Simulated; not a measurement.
# Atoms in GaN

GaN, orthorhombic, space group Cmc2₁ (No. 36), a = 2.848 Å, b = 5.772 Å and c = 4.978 Å. The picture shows the structure after relaxing cell and atoms with PBEsol.

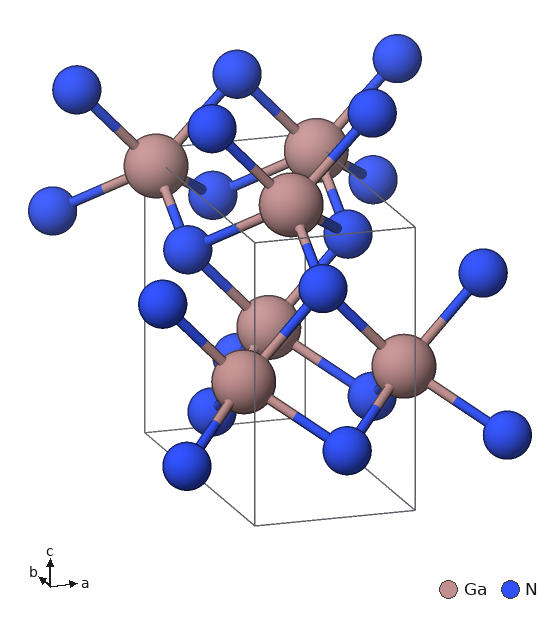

Thin lines mark the conventional cell. Atoms beyond the cell are drawn where they complete the neighbours of those inside.

Each Ga has five N neighbours, one at 1.94 Å and four at 2.06–2.13 Å. Each N is bound to five Ga. Taken together, the bonds run through the whole crystal in three dimensions.

With 4 formula units in a cell of 81.8 Å³ the density is 6.80 g/cm³. The structure was constructed for the calculation and doesn't come from an experiment.

Cost of the run (cell relaxation, PBEsol, GaN, 4 atoms, k-mesh 12×12×8, cutoff 420 eV): 58 s of wall time on 4 threads of AMD EPYC 7R13 (Zen 3), shared host.
